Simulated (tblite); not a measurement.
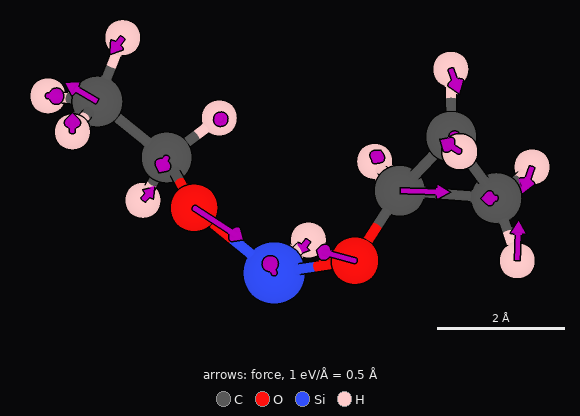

Starting geometry of C5H11O2Si (multiplicity 2) with the computed forces as purple arrows. Style: ball-and-stick. Shown at a tilt.

The calculation used GFN2-xTB geometry optimisation, gas phase (tblite). 

**What follows when this structure is relaxed?**

It isn't relaxed: the largest force vector, on an O atom, is 2.52 eV/Å. The final displacements follow the starting forces only in part (cosine between the two patterns 0.36). The atom that moves furthest after the best rigid fit is an H atom (2.17 Å). Largest moves by element: H 2.17 Å, O 1.41 Å, Si 0.78 Å, C 0.56 Å. Among the contacts that change: O–Si 1.720 → 1.625 Å, C–C 1.537 → 1.496 Å, C–O 1.429 → 1.391 Å, C–H 1.116 → 1.078 Å. Bond angles that change, for instance: Si–O–C 104.9° → 130.1°, C–O–Si 108.5° → 129.3°, H–C–H 114.8° → 108.4°. Among other motions, torsion angles change about C–O by about 120°, O–Si by about 110°, O–Si by about 50°. The energy falls by 1.417 eV in 146 geometry steps.

Cost: the GFN2-xTB geometry optimisation behind this (19 atoms in its input) took 0.88 s of wall time on one thread of Arm Neoverse V2, with a peak memory of 0.18 GiB. The host was shared, so the time is rough.
